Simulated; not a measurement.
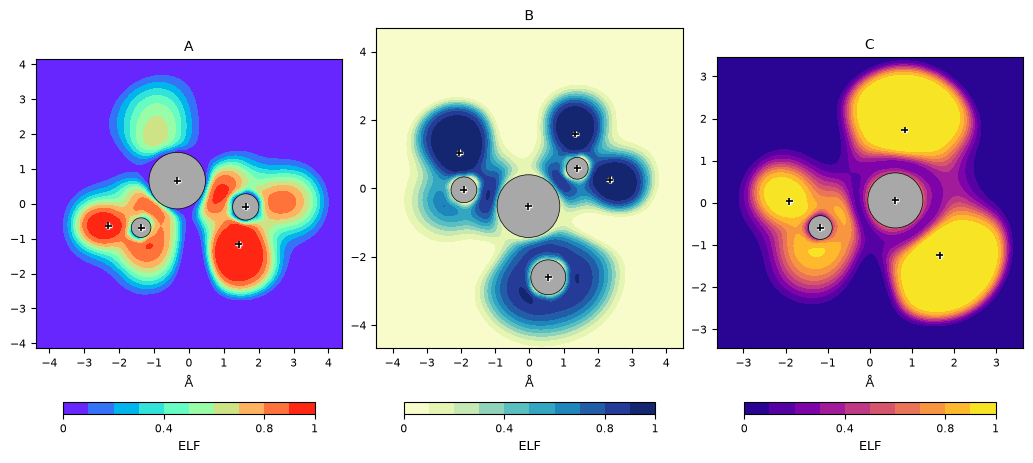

The ELF of 3 systems, each on a plane through atoms (crosses mark nuclei in the plane; grey discs cover the cores).

These are results of RKS PBE0-D4/def2-TZVPP, not measurements.

System 1: H₃OSn (charge +1), the molecular plane. Geometry: PBE0-D4/def2-TZVP; core potentials replace the inner electrons of Sn.

```yaml
atoms:
  - { symbol: O, position_ang: [0.1054, -1.0908, 0.7243] }
  - { symbol: Sn, position_ang: [-0.2583, 0.4751, -0.2723] }
  - { symbol: H, position_ang: [1.0096, -1.4274, 0.7706] }
  - { symbol: H, position_ang: [-1.8958, 0.8229, -0.1769] }
  - { symbol: H, position_ang: [1.0391, 1.2202, -1.0457] }
```

System 2: CH₅ClGaN, the plane of atoms Ga1, C2 and H8. The reactant side of a reaction path; geometry: PBE0-D4/def2-TZVP.

```yaml
atoms:
  - { symbol: Ga, position_ang: [-0.3134, 0.0673, -0.4517] }
  - { symbol: C, position_ang: [0.7118, 1.1259, 0.8194] }
  - { symbol: N, position_ang: [-0.5398, -1.7226, -0.4809] }
  - { symbol: H, position_ang: [-0.1389, -2.3587, 0.1858] }
  - { symbol: Cl, position_ang: [-1.3516, 1.0489, -2.0707] }
  - { symbol: H, position_ang: [0.0570, 1.8502, 1.3066] }
  - { symbol: H, position_ang: [1.4898, 1.6805, 0.2921] }
  - { symbol: H, position_ang: [1.1760, 0.4977, 1.5800] }
  - { symbol: H, position_ang: [-1.0909, -2.1893, -1.1805] }
```

System 3: CH₇AlO₃, the plane of atoms O3, Al1 and C6. A transition-state structure; geometry: PBE0-D4/def2-TZVP.

```xyz
12

Al    0.5580    0.1658    0.2589
O    -0.0032    1.4759   -0.9123
O     0.6070    0.5454    1.9153
O     1.8196   -0.6505   -0.5521
H    -0.8222    0.5968   -0.7971
C    -1.3660   -0.5935   -0.1250
H     0.4276    1.5007   -1.7725
H     1.4087    0.7575    2.3874
H     2.4280   -1.2488   -0.1254
H    -1.8147   -0.5080    0.8676
H    -1.0655   -1.6306   -0.3055
H    -2.1773   -0.4108   -0.8392
```

Which map belongs to which system?

Answer. Panel A is system 3, CH₇AlO₃: the plane holds Al, O, C and H. Al–O (1.70 Å): the ELF peaks at about 0.90 in the valence shell of O, 0.6 Å from its nucleus, and is about 0.50 at the midpoint. Panel B is system 2, CH₅ClGaN: the plane holds Ga, C, N, H and Cl. Ga–N (1.80 Å): the ELF peaks at about 0.85 in the valence shell of N, 0.7 Å from its nucleus, and is about 0.30 at the midpoint. Panel C is system 1, H₃OSn: the plane holds O, Sn and H. Sn–O (1.89 Å): the ELF peaks at about 0.80 in the valence shell of O, 0.6 Å from its nucleus, and drops to about 0.15 between the two atoms.

Timing: 3 timed runs behind this (PBE0-D4/def2-TZVPP; inputs of 5 to 12 atoms) needed 1.1 to 2.2 s of wall time each, on 2 to 8 threads of various AMD EPYC, Arm Neoverse and Intel Xeon processors. Launch command of the longest: `dft run in.yaml --threads 4 --pin off --events-out ev --progress --plain --max-ram 9574MiB`. The hosts were shared with other jobs. The program was a development build.
